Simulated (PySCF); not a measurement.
# Run report: B2H4 (charge −1), geometry relaxation (part 2 of 2)

B2H4, charge −1, multiplicity 2; HF/jun-cc-pV(D+d)Z, UHF, dispersion D4 (PySCF 2.14.0). The atoms were displaced at random from an optimised geometry.

Geometry of the input (Å):
```
B  -0.0131  -0.7332  -0.1043
B  0.1516  0.7980  -0.2045
H  -0.8122  -1.3453  0.8229
H  -0.0750  -1.5702  -1.2155
H  0.4776  1.3987  -0.8703
H  0.1571  1.3617  1.1838
```

### Output, continued
```
--------------- DFUHF_Scanner gradients ---------------
         x                y                z
0 B    -0.0001954135    -0.0001883034    -0.0003200059
1 B     0.0001903116     0.0001550825     0.0003013493
2 H    -0.0000115200     0.0001895862     0.0001516667
3 H     0.0001893870     0.0000005921    -0.0001470676
4 H    -0.0003218545    -0.0002527288     0.0003919830
5 H     0.0001490894     0.0000957714    -0.0003779255
----------------------------------------------
cycle 9: E = -51.6508323254  dE = -1.16106e-05  norm(grad) = 0.000969043
Step    8 : Displace = 7.305e-03/1.136e-02 (rms/max) Trust = 3.606e-02 (+) Grad = 3.956e-04/5.667e-04 (rms/max) E (change) = -51.6508323254 (-1.161e-05) Quality = 0.770
Hessian Eigenvalues: 1.55927e-02 2.30302e-02 2.58638e-02 ... 3.05405e-01 3.68938e-01 4.61139e-01

Geometry optimization cycle 10
Cartesian coordinates (Angstrom)
 Atom        New coordinates             dX        dY        dZ
   B  -0.222525  -0.818032  -0.126187    0.001028  0.000450  0.000696
   B   0.184281   0.787909  -0.002496   -0.000509  0.000970 -0.001435
   H  -0.661620  -1.479911   0.813252    0.002085 -0.000701  0.000153
   H  -0.115563  -1.465160  -1.167544   -0.002929 -0.000583  0.000711
   H   0.618824   1.449902  -0.943705    0.003038  0.001408 -0.000495
   H   0.082561   1.434873   1.038654   -0.002713 -0.001544  0.000370
converged SCF energy = -51.6508366754501  <S^2> = 0.75532969  2S+1 = 2.0053226
--------------- DFUHF_Scanner gradients ---------------
         x                y                z
0 B     0.0000151407    -0.0000300605     0.0001276576
1 B    -0.0000334840     0.0001703846     0.0000567718
2 H    -0.0000326848     0.0000530153    -0.0000447653
3 H     0.0000430482    -0.0000675985    -0.0001202829
4 H    -0.0000767511    -0.0000815998     0.0001078046
5 H     0.0000847309    -0.0000441410    -0.0001271857
----------------------------------------------
cycle 10: E = -51.6508366755  dE = -4.35004e-06  norm(grad) = 0.000356445
Step    9 : Displace = 2.599e-03/3.508e-03 (rms/max) Trust = 5.099e-02 (+) Grad = 1.455e-04/1.827e-04 (rms/max) E (change) = -51.6508366755 (-4.350e-06) Quality = 1.180
Hessian Eigenvalues: 1.30513e-02 2.32967e-02 2.85237e-02 ... 2.85375e-01 3.76490e-01 4.30758e-01

Geometry optimization cycle 11
Cartesian coordinates (Angstrom)
 Atom        New coordinates             dX        dY        dZ
   B  -0.222630  -0.817900  -0.126347   -0.000105  0.000133 -0.000160
   B   0.184549   0.787843  -0.002828    0.000269 -0.000066 -0.000332
   H  -0.659915  -1.480446   0.813663    0.001705 -0.000535  0.000411
   H  -0.117247  -1.464901  -1.167519   -0.001684  0.000259  0.000025
   H   0.620561   1.449978  -0.943720    0.001737  0.000077 -0.000015
   H   0.080640   1.435005   1.038724   -0.001921  0.000133  0.000070
converged SCF energy = -51.6508372222247  <S^2> = 0.75533114  2S+1 = 2.005324
--------------- DFUHF_Scanner gradients ---------------
         x                y                z
0 B     0.0000034651     0.0000238872     0.0000055913
1 B     0.0000071479    -0.0000464226    -0.0000860357
2 H    -0.0000134075    -0.0000231385    -0.0000166821
3 H     0.0000076481    -0.0000049993     0.0000167367
4 H    -0.0000073508    -0.0000031136    -0.0000169712
5 H     0.0000024972     0.0000537868     0.0000973610
----------------------------------------------
cycle 11: E = -51.6508372222  dE = -5.46775e-07  norm(grad) = 0.000155915
```

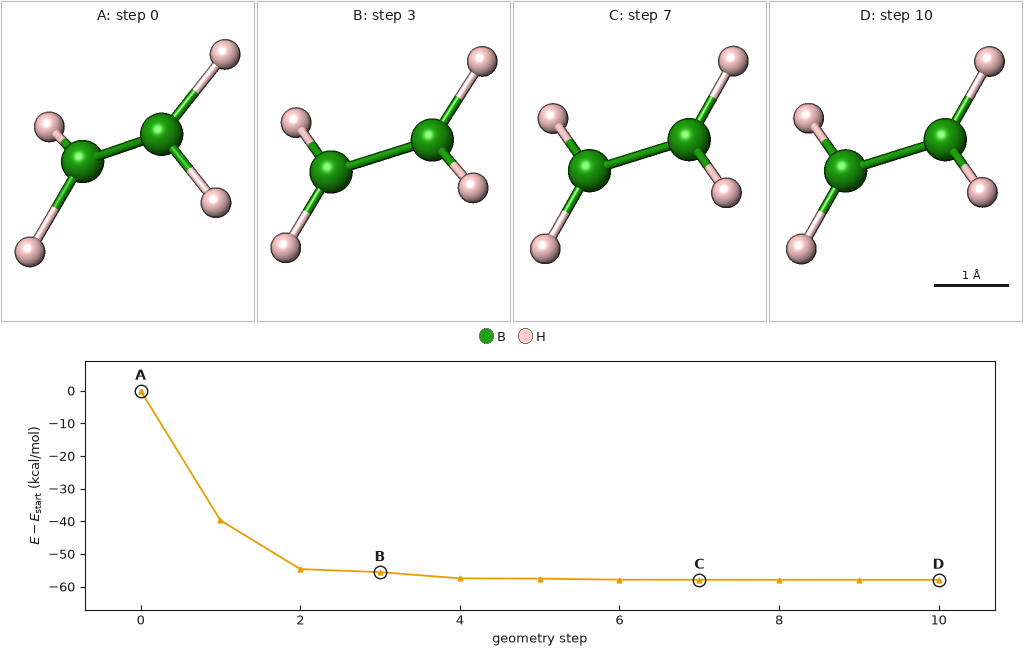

Frames of the relaxation (ball-and-stick view, seen at a tilt) above the curves, on which the letters mark them (steps are counted from 0).

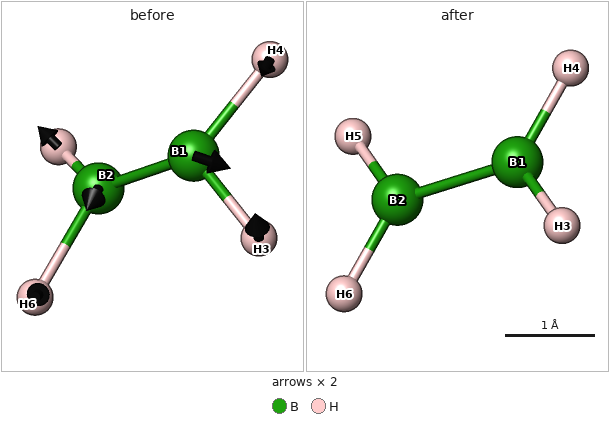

Before (left) and after (right) the relaxation, at one scale (ball-and-stick view, seen at a tilt). The black arrows give the displacements, magnified 2 times. The energy falls by 57.9 kcal/mol in 10 geometry steps. Largest force component: 11 eV/Å at the start, 0.005 eV/Å at the end. B1 moves most after the best rigid fit: 0.23 Å. Largest moves by element: B 0.23 Å, H 0.20 Å. Among the contacts that change: B2–H5 0.954 → 1.230 Å, B2–H6 1.498 → 1.231 Å, B1–H4 1.392 → 1.230 Å, B1–H3 1.369 → 1.230 Å. Among the angles that change: B1–B2–H6 108.3° → 123.4°, B1–B2–H5 134.9° → 123.4°, H3–B1–H4 104.2° → 113.2°. (Atoms are counted from 1 in the order of the input.)

```
Step   10 : Displace = 1.485e-03/1.893e-03 (rms/max) Trust = 7.211e-02 (+) Grad = 6.365e-05/1.113e-04 (rms/max) E (change) = -51.6508372222 (-5.468e-07) Quality = 0.999
Hessian Eigenvalues: 1.30513e-02 2.32967e-02 2.85237e-02 ... 2.85375e-01 3.76490e-01 4.30758e-01
Converged! =D

converged: True
B          -0.22263003       -0.81789989       -0.12634667
B           0.18454918        0.78784338       -0.00282802
H          -0.65991497       -1.48044603        0.81366291
H          -0.11724680       -1.46490131       -1.16751855
H           0.62056095        1.44997836       -0.94372003
H           0.08063967        1.43500549        1.03872435

WARN: HOMO -0.105411661995244 >= LUMO -0.105411661995244

converged SCF energy = -51.6508372222212  <S^2> = 0.75533143  2S+1 = 2.0053243
total energy: -51.65083722 hartree

WARN: System has nonzero charge -1; the dipole moment is origin-dependent.
Location of origin: [0. 0. 0.]

Dipole moment(X, Y, Z, Debye):  0.09142,  0.07181,  0.30997
 ** Mulliken pop       alpha | beta **
pop of  0 B 1s        1.00238 | 1.00206
pop of  0 B 2s        0.28460 | 0.29109
pop of  0 B 3s        0.22273 | 0.15123
pop of  0 B 4s        0.02148 | 0.00742
pop of  0 B 2px       0.20308 | 0.04006
pop of  0 B 2py       0.32806 | 0.32149
pop of  0 B 2pz       0.28172 | 0.26046
pop of  0 B 3px       0.21826 | 0.01088
pop of  0 B 3py       0.11338 | 0.10345
pop of  0 B 3pz       0.10146 | 0.05695
pop of  0 B 4px       0.06057 | 0.00091
pop of  0 B 4py       0.00357 | 0.00144
pop of  0 B 4pz       0.01515 | 0.01082
pop of  0 B 3dxy      0.00504 | 0.00211
pop of  0 B 3dyz      0.01345 | 0.01276
pop of  0 B 3dz^2     0.00535 | 0.00446
pop of  0 B 3dxz      0.00159 | 0.00170
pop of  0 B 3dx2-y2    0.00241 | 0.00376
pop of  1 B 1s        1.00238 | 1.00206
pop of  1 B 2s        0.28460 | 0.29109
pop of  1 B 3s        0.22278 | 0.15126
pop of  1 B 4s        0.02149 | 0.00741
pop of  1 B 2px       0.20305 | 0.03987
pop of  1 B 2py       0.32804 | 0.32146
pop of  1 B 2pz       0.28175 | 0.26062
pop of  1 B 3px       0.21827 | 0.01083
pop of  1 B 3py       0.11341 | 0.10346
pop of  1 B 3pz       0.10150 | 0.05700
pop of  1 B 4px       0.06064 | 0.00089
pop of  1 B 4py       0.00357 | 0.00144
pop of  1 B 4pz       0.01510 | 0.01084
pop of  1 B 3dxy      0.00503 | 0.00210
pop of  1 B 3dyz      0.01346 | 0.01276
pop of  1 B 3dz^2     0.00535 | 0.00447
pop of  1 B 3dxz      0.00159 | 0.00169
pop of  1 B 3dx2-y2    0.00241 | 0.00376
pop of  2 H 1s        0.36429 | 0.37951
pop of  2 H 2s        0.18572 | 0.22264
pop of  2 H 2px       0.00188 | 0.00065
pop of  2 H 2py       0.00239 | 0.00230
pop of  2 H 2pz       0.00355 | 0.00337
pop of  3 H 1s        0.36429 | 0.37952
pop of  3 H 2s        0.18573 | 0.22266
pop of  3 H 2px       0.00137 | 0.00018
pop of  3 H 2py       0.00233 | 0.00225
pop of  3 H 2pz       0.00411 | 0.00389
pop of  4 H 1s        0.36428 | 0.37951
pop of  4 H 2s        0.18571 | 0.22266
pop of  4 H 2px       0.00187 | 0.00065
pop of  4 H 2py       0.00239 | 0.00230
pop of  4 H 2pz       0.00356 | 0.00337
pop of  5 H 1s        0.36423 | 0.37946
pop of  5 H 2s        0.18577 | 0.22271
pop of  5 H 2px       0.00137 | 0.00018
pop of  5 H 2py       0.00233 | 0.00225
pop of  5 H 2pz       0.00411 | 0.00389
In total             8.00000 | 7.00000
 ** Mulliken atomic charges   ( Nelec_alpha | Nelec_beta ) **
charge of  0B =     -0.16732  (     2.88428      2.28304 )
charge of  1B =     -0.16744  (     2.88443      2.28301 )
charge of  2H =     -0.16630  (     0.55782      0.60848 )
charge of  3H =     -0.16633  (     0.55783      0.60850 )
charge of  4H =     -0.16630  (     0.55781      0.60849 )
charge of  5H =     -0.16631  (     0.55782      0.60849 )
```

### Trajectory as extended XYZ (Å, eV, eV/Å), 11 frames, from step=0 to step=10
```
6
Properties=species:S:1:pos:R:3:forces:R:3 step=0 energy=-1402.97995
B    -0.0131   -0.7332   -0.1043   -3.1247  -4.5905  -0.9265
B     0.1516    0.7980   -0.2045   -2.5158  -4.3606  10.8441
H    -0.8122   -1.3453    0.8229    1.4903   0.6872  -0.7582
H    -0.0750   -1.5702   -1.2155    0.5713   0.8342   1.2095
H     0.4776    1.3987   -0.8703    3.7811   7.6411  -8.4538
H     0.1571    1.3617    1.1838   -0.2021  -0.2113  -1.9151
6
Properties=species:S:1:pos:R:3:forces:R:3 step=1 energy=-1404.70100
B    -0.0660   -0.8202   -0.0993   -2.3775  -2.2375  -0.9021
B     0.1521    0.7783   -0.1030    0.1902   0.1203   4.1238
H    -0.7939   -1.4500    0.7985    1.2247   0.5974  -0.6343
H    -0.0990   -1.5531   -1.2172    0.4628   0.7867   1.2557
H     0.5294    1.4640   -0.9039    0.7824   1.6227  -2.2837
H     0.1633    1.4906    1.1368   -0.2826  -0.8895  -1.5594
6
Properties=species:S:1:pos:R:3:forces:R:3 step=2 energy=-1405.34802
B    -0.2341   -0.8360   -0.1302    0.0999   1.4003   0.6301
B     0.1667    0.7671   -0.0572   -0.1371  -0.3595   0.8500
H    -0.6857   -1.4031    0.8306   -0.1827  -0.4806   0.2733
H    -0.0551   -1.4086   -1.1211    0.0503  -1.3025  -1.3475
H     0.5829    1.4655   -0.9339    0.2220   0.3319  -0.6576
H     0.1112    1.3248    1.0238   -0.0524   0.4103   0.2517
6
Properties=species:S:1:pos:R:3:forces:R:3 step=3 energy=-1405.38884
B    -0.2273   -0.7875   -0.1381    0.1621  -0.7558  -0.4631
B     0.2026    0.8120    0.0191   -0.2460  -0.4313  -0.3124
H    -0.6667   -1.5010    0.7363   -0.2167   0.0656   0.6851
H    -0.1284   -1.5677   -1.1293    0.1221   0.8429   0.0565
H     0.5864    1.4843   -0.9051    0.2601   0.2288  -0.4837
H     0.1193    1.4696    1.0290   -0.0816   0.0498   0.5176
6
Properties=species:S:1:pos:R:3:forces:R:3 step=4 energy=-1405.47136
B    -0.2321   -0.8107   -0.1344    0.2072  -0.3430  -0.3181
B     0.1986    0.7888    0.0015   -0.2656  -0.1542   0.1105
H    -0.6764   -1.4583    0.8106   -0.0403  -0.0438  -0.0039
H    -0.0950   -1.5055   -1.1792   -0.1084   0.4004   0.4534
H     0.5881    1.4603   -0.9286    0.2062   0.1887  -0.3179
H     0.1028    1.4350    1.0421    0.0008  -0.0480   0.0759
6
Properties=species:S:1:pos:R:3:forces:R:3 step=5 energy=-1405.47474
B    -0.2112   -0.8158   -0.1320   -0.1697   0.2564   0.4292
B     0.1845    0.7941   -0.0229   -0.0117  -0.1318   0.3037
H    -0.6741   -1.4700    0.8053    0.0618   0.0751   0.0360
H    -0.1112   -1.4675   -1.1349    0.0907  -0.3425  -0.5972
H     0.6095    1.4700   -0.9526    0.0142   0.0483  -0.0400
H     0.0885    1.3988    1.0491    0.0148   0.0945  -0.1317
6
Properties=species:S:1:pos:R:3:forces:R:3 step=6 energy=-1405.48872
B    -0.2154   -0.8194   -0.1292   -0.0978   0.1101   0.1335
B     0.1813    0.7897   -0.0083    0.0293  -0.0926   0.1010
H    -0.6749   -1.4708    0.8088    0.0370  -0.0082   0.0086
H    -0.1061   -1.4693   -1.1577    0.0289  -0.0927  -0.1572
H     0.6065    1.4563   -0.9446    0.0291   0.0554  -0.0754
H     0.0945    1.4230    1.0429   -0.0265   0.0279  -0.0105
6
Properties=species:S:1:pos:R:3:forces:R:3 step=7 energy=-1405.49043
B    -0.2225   -0.8165   -0.1276    0.0136  -0.0158  -0.0265
B     0.1866    0.7894   -0.0057   -0.0431  -0.0500   0.0674
H    -0.6672   -1.4732    0.8135    0.0082  -0.0007  -0.0066
H    -0.1095   -1.4706   -1.1656   -0.0135   0.0208   0.0254
H     0.6118    1.4540   -0.9463    0.0274   0.0319  -0.0231
H     0.0868    1.4265    1.0436    0.0074   0.0137  -0.0366
6
Properties=species:S:1:pos:R:3:forces:R:3 step=8 energy=-1405.49075
B    -0.2236   -0.8185   -0.1269    0.0100   0.0097   0.0165
B     0.1848    0.7869   -0.0011   -0.0098  -0.0080  -0.0155
H    -0.6637   -1.4792    0.8131    0.0006  -0.0097  -0.0078
H    -0.1126   -1.4646   -1.1683   -0.0097   0.0000   0.0076
H     0.6158    1.4485   -0.9432    0.0165   0.0130  -0.0202
H     0.0853    1.4364    1.0383   -0.0077  -0.0049   0.0194
6
Properties=species:S:1:pos:R:3:forces:R:3 step=9 energy=-1405.49087
B    -0.2225   -0.8180   -0.1262   -0.0008   0.0015  -0.0066
B     0.1843    0.7879   -0.0025    0.0017  -0.0088  -0.0029
H    -0.6616   -1.4799    0.8133    0.0017  -0.0027   0.0023
H    -0.1156   -1.4652   -1.1675   -0.0022   0.0035   0.0062
H     0.6188    1.4499   -0.9437    0.0039   0.0042  -0.0055
H     0.0826    1.4349    1.0387   -0.0044   0.0023   0.0065
6
Properties=species:S:1:pos:R:3:forces:R:3 step=10 energy=-1405.49088
B    -0.2226   -0.8179   -0.1263   -0.0002  -0.0012  -0.0003
B     0.1845    0.7878   -0.0028   -0.0004   0.0024   0.0044
H    -0.6599   -1.4804    0.8137    0.0007   0.0012   0.0009
H    -0.1172   -1.4649   -1.1675   -0.0004   0.0003  -0.0009
H     0.6206    1.4500   -0.9437    0.0004   0.0002   0.0009
H     0.0806    1.4350    1.0387   -0.0001  -0.0028  -0.0050
```

### Results in brief

```tsv
quantity	value
outcome	converged
total energy	−51.650837 hartree
dispersion energy	−0.010975 hartree
basis functions	56
⟨S²⟩	0.755
hardware	1 thread of Arm Neoverse V2, 24 GiB of memory available, shared host
wall time	5.1 s
peak memory	0.17 GiB
```

Also noted for this run: dipole of an ion depends on the origin.
